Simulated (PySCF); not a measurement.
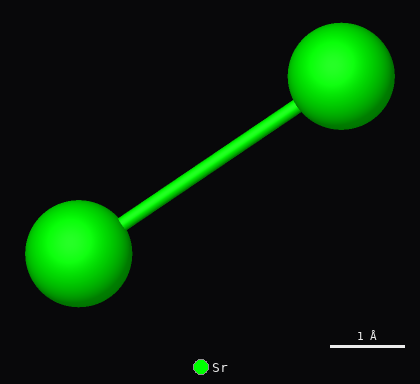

A diatomic species, drawn at its MN15/3-21G (UKS) bond length. Charge +1, doublet. Singly occupied orbitals: σ↑. Program: PySCF 2.14.0; non-relativistic.

Give the equilibrium distance, the harmonic wavenumber and the dissociation energy to ground-configuration atoms with MN15/3-21G (UKS); PBE/3-21G (UKS).

The species is Sr₂⁺.

```tsv
level	r_e (Å)	ω_e (cm⁻¹)	D_e (eV)
MN15/3-21G (UKS)	4.335	67	0.83
PBE/3-21G (UKS)	4.477	65	1.06
```
